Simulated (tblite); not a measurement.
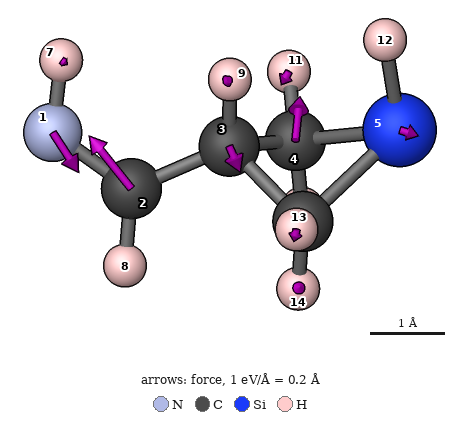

Starting geometry of C4H8NSi (multiplicity 2) with the computed forces as purple arrows. Style: ball-and-stick. Shown face on.

The calculation used tblite, GFN2-xTB geometry optimisation, gas phase. 

**Is this structure relaxed? If not, where do the atoms go?**

It isn't relaxed: the largest force vector, on a C atom, is 4.73 eV/Å. The final displacements have little in common with the starting forces (cosine between the two patterns 0.17). The energy falls by 31.8 kcal/mol in 93 geometry steps. An H atom moves most after the best rigid fit: 1.32 Å. Largest moves by element: H 1.32 Å, Si 0.54 Å, N 0.48 Å, C 0.39 Å. Among the contacts that change: C–C 2.078 → 2.380 Å, C–N 1.319 → 1.254 Å, C–Si 1.886 → 1.920 Å, C–H 1.118 → 1.089 Å. Among the angles between lasting bonds that change: C–C–C 85.9° → 100.7°, C–Si–C 66.9° → 76.6°, H–C–H 117.0° → 107.5°. Among other motions, torsion angles change about C–C by about 20°.

Run time: the GFN2-xTB geometry optimisation behind this (14 atoms in its input) took 0.52 s of wall time on one thread of Arm Neoverse V1, with a peak memory of 0.18 GiB. The host was shared with other jobs, which can slow a run.
